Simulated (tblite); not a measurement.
# Frequency calculation of CH₄N₂OSi

- system: CH₄N₂OSi, SMILES N#CN[SiH2]O
- method: GFN2-xTB, R-SCC (tblite 0.8.0)

The geometry was optimised with GFN2-xTB.

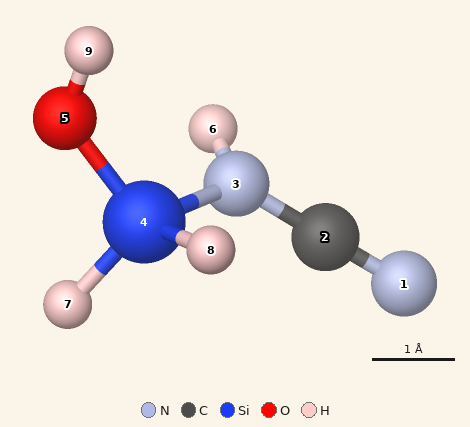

Figure 1. The input geometry (ball-and-stick view, seen at a tilt; atoms are numbered from 1 in the order of the input). Bond lengths as drawn: C–N 1.15 to 1.31 Å, H–N 1.01 Å, H–O 0.95 Å, H–Si 1.45 to 1.46 Å, N–Si 1.75 Å and O–Si 1.62 Å.

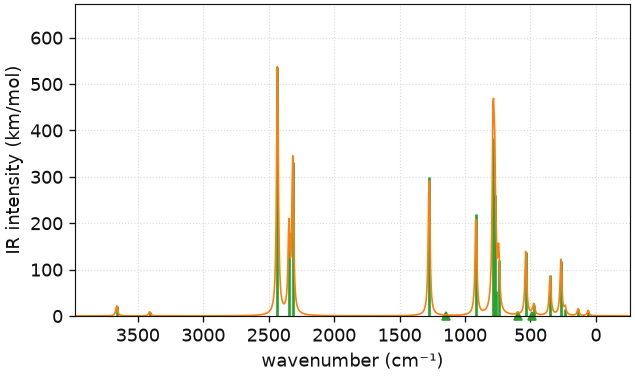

Figure 2. Harmonic infrared spectrum, unscaled: sticks (degenerate modes added up, dark ones marked on the axis) with a Lorentzian envelope of 16 cm⁻¹ full width, scaled to the tallest stick. 21 modes from 59 to 3662 cm⁻¹, none imaginary. The strongest line is at 2433 cm⁻¹ (537 km/mol).

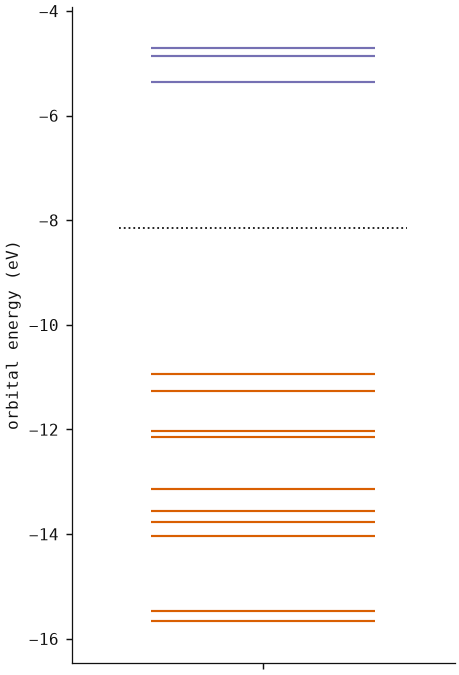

Figure 3. Orbital energies near the frontier; the dotted line parts filled from empty levels, and levels within 0.02 eV of each other stand side by side. Highest filled −10.94 eV, lowest empty −5.36 eV, 5.58 eV apart.

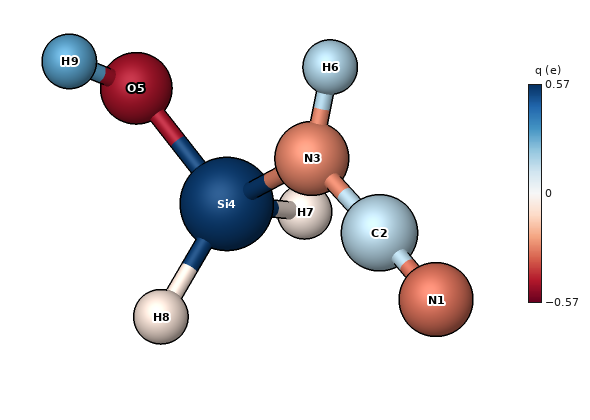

Figure 4. Mulliken charges, as the colour of each atom (ball-and-stick view, seen at a tilt; atoms are numbered from 1 in the order of the input). By element: N −0.31 to −0.28, C +0.16, Si +0.54, O −0.47 and H −0.07 to +0.31 e.

The input and output of the run follow.

Input file (job.py)
```python
# GFN2-xTB harmonic vibrations
import json
import numpy as np
from tblite.interface import Calculator
from tblite.interface import symbols_to_numbers
from ase.data import atomic_masses

symbols = list(map(str, np.loadtxt("molecule.xyz", skiprows=2, usecols=0, dtype=str, ndmin=1)))
numbers = np.array(symbols_to_numbers(symbols))
positions = np.loadtxt("molecule.xyz", skiprows=2, usecols=(1, 2, 3), ndmin=2) / 0.5291772

calculator = Calculator("GFN2-xTB", numbers, positions, charge=0, uhf=0)
calculator.set("verbosity", 0)
calculator.set("accuracy", 0.01)
sp = calculator.singlepoint()
h = 0.005  # bohr
n = positions.size
H, D = np.zeros((n, n)), np.zeros((n, 3))
for a in range(n):
    g, d = [], []
    for sign in (1, -1):
        x = positions.ravel().copy()
        x[a] += sign * h
        calculator.update(x.reshape(-1, 3))
        y = calculator.singlepoint()
        g.append(y.get('gradient').ravel())
        d.append(y.get('dipole'))
    H[a], D[a] = (g[0] - g[1]) / (2 * h), (d[0] - d[1]) / (2 * h)
mass = np.repeat(atomic_masses[numbers], 3)
H = (H + H.T) / 2 / np.sqrt(np.outer(mass, mass))
# project out translations and rotations
com = positions - atomic_masses[numbers] @ positions / atomic_masses[numbers].sum()
T = [np.tile(v, len(numbers)) for v in np.eye(3)] + [np.cross(com, v).ravel() for v in np.eye(3)]
U, sv, _ = np.linalg.svd((np.array(T) * np.sqrt(mass)).T)
Q = U[:, (sv > 1e-3 * sv.max()).sum():]
w, V = np.linalg.eigh(Q.T @ H @ Q)
freq = np.sign(w) * np.sqrt(np.abs(w)) * 5140.487
inten = (((Q @ V).T / np.sqrt(mass)) @ D) ** 2
inten = inten.sum(axis=1) * 974.88
print(f"E = {sp.get('energy'):.8f} Eh, max gradient {np.abs(sp.get('gradient')).max():.2e} Eh/bohr")
print("mode   frequency/cm^-1   IR/(km/mol)")
for i, (v, s) in enumerate(zip(freq, inten), 1):
    print(f"{i:4d} {v:14.2f} {s:14.3f}")
zpe = freq[freq > 0].sum() / 2 / 219474.63
print(f"imaginary modes: {(freq < -10).sum()}, zero-point energy {zpe:.6f} Eh = {zpe * 627.5095:.4f} kcal/mol")
out = {k: np.asarray(sp.get(k)).tolist() for k in ("energy", "gradient", "charges", "dipole", "orbital-energies", "orbital-occupations")}
out.update(symbols=symbols, positions=(positions * 0.529177210903).tolist(), frequencies=freq.tolist(), intensities=inten.tolist(), zpe=zpe)
json.dump(out, open("results.json", "w"))
```

File molecule.xyz
```
9
start geometry
N      2.795182    -1.185874     0.208742
C      1.884478    -0.509441     0.042626
N      0.826852     0.253683    -0.113606
Si    -0.834209    -0.302650    -0.095363
O     -1.756499     1.023229     0.007426
H      1.038562     1.164305    -0.497908
H     -1.240457    -0.849338    -1.379919
H     -0.936783    -1.187720     1.056732
H     -1.777126     1.593805     0.771258
```

Launched with:
```bash
python job.py
```

The program's output
```
E = -15.86686016 Eh, max gradient 2.50e-05 Eh/bohr
mode   frequency/cm^-1   IR/(km/mol)
   1          59.26         11.561
   2         136.49         14.911
   3         234.79         15.434
   4         267.38        119.441
   5         349.74         87.406
   6         473.22         22.535
   7         485.24          5.587
   8         535.64        138.296
   9         598.47          4.129
  10         742.61        120.240
  11         762.66         53.820
  12         774.00        261.656
  13         785.50        383.490
  14         916.62        220.355
  15        1144.04          0.475
  16        1274.39        300.118
  17        2316.50        330.850
  18        2345.13        181.949
  19        2432.94        537.449
  20        3409.30          9.220
  21        3661.51         21.655
imaginary modes: 0, zero-point energy 0.054005 Eh = 33.8886 kcal/mol
```

Results in brief

```csv
quantity,value
outcome,converged
total energy,−15.866860 hartree
basis functions,29
largest force,0.002 eV/Å
HOMO,−10.94 eV
LUMO,−5.36 eV
zero-point energy,0.054005 hartree
dipole moment,4.72 D
"wavenumbers, lowest and highest",59 and 3662 cm⁻¹
hardware,"1 thread of AMD EPYC (Zen 3), 189 GiB of memory available, shared host"
wall time,1.1 s
peak memory,0.068 GiB
```
